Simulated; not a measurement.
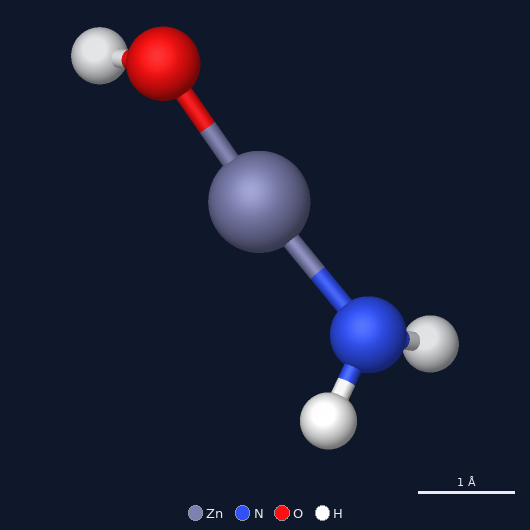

Rendered structure (ball-and-stick style). Every bond is drawn as one stick, whatever its order.

The geometry was computed by an optimisation with PBE0-D4/def2-TZVP.

Give the formula.

H₃NOZn, 6 atoms: 3 hydrogen, 1 nitrogen, 1 oxygen and 1 zinc.

How many bonds of each kind are drawn?

2 N–H, 1 N–Zn, 1 O–Zn, 1 O–H. Sticks follow a distance rule.

More results for the same structure follow; atom numbers are the same in all pictures, views and colours differ.

## Geometry

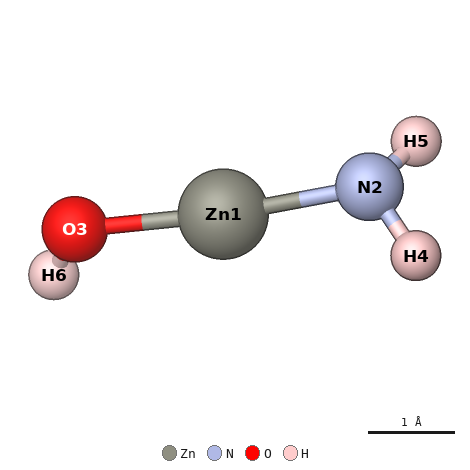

Numbered structure.

How are the neighbours of atom 3 arranged?

O3 has 2 neighbours (Zn1 at 1.77, H6 at 0.96 Å); the arrangement is bent.

How are the neighbours of atom 2 arranged?

N2 has 3 neighbours (Zn1 at 1.81, H4 at 1.01, H5 at 1.01 Å); the arrangement is trigonal pyramidal.

## Charges

The questions are on Mulliken charges. Level of theory: RKS PBE0-D4/def2-TZVP.

Give the Mulliken charges atom by atom.

```json
{"atom": "Zn1", "value (e)": "0.55"}
{"atom": "N2", "value (e)": "−0.70"}
{"atom": "O3", "value (e)": "−0.65"}
{"atom": "H4", "value (e)": "0.24"}
{"atom": "H5", "value (e)": "0.24"}
{"atom": "H6", "value (e)": "0.32"}
```

## Thermal motion

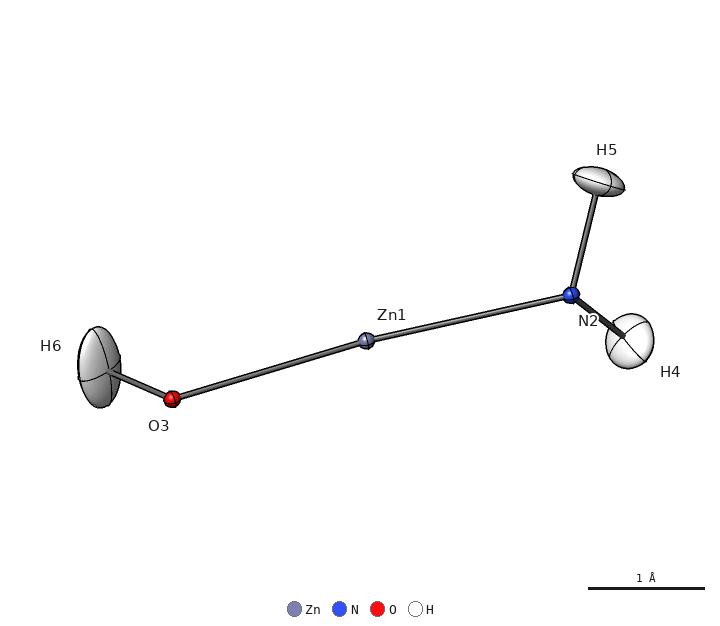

Displacement ellipsoids at the 50 % level, from the internal vibrations of the free molecule (harmonic, no overall translation or rotation; no half-axis is drawn under 0.075 Å). Vibrations computed with RKS PBE0-D4/def2-TZVP. Temperature: 0 K (zero-point motion alone).

Give the displacement parameters, one line for each set of equivalent atoms.

| atom | U_eq (Å²) | rms amplitudes (Å) |
| --- | --- | --- |
| Zn1 | 0.00036 | 0.011, 0.022, 0.022 |
| N2 | 0.0018 | 0.039, 0.040, 0.047 |
| O3 | 0.0018 | 0.036, 0.043, 0.046 |
| H4, H5 | 0.0199 | 0.077, 0.150, 0.177 |
| H6 | 0.0311 | 0.075, 0.157, 0.251 |

## Vibrations

Harmonic vibrations computed with RKS PBE0-D4/def2-TZVP at a stationary point of the same level.

How many vibrational modes are there, and where do they lie?

12 modes: 164, 170, 191, 458, 608, 739, 771, 781, 1565, 3560, 3650, 3915 cm⁻¹.

Mulliken values depend strongly on the basis set and can even reverse the polarity of a bond.

Wall-clock times with 6 atoms in the input: PBE0-D4/def2-TZVP relaxation, 6.5 s; PBE0-D4/def2-TZVP vibrational analysis, 21 s. They ran on 8 threads of Arm Neoverse V2. Launch command: `dft run in.yaml --threads 8 --pin off --events-out ev --progress --plain --max-ram 19148MiB`. The times give a sense of scale, and aren't a controlled comparison. The hosts were shared, and the program was a development build.
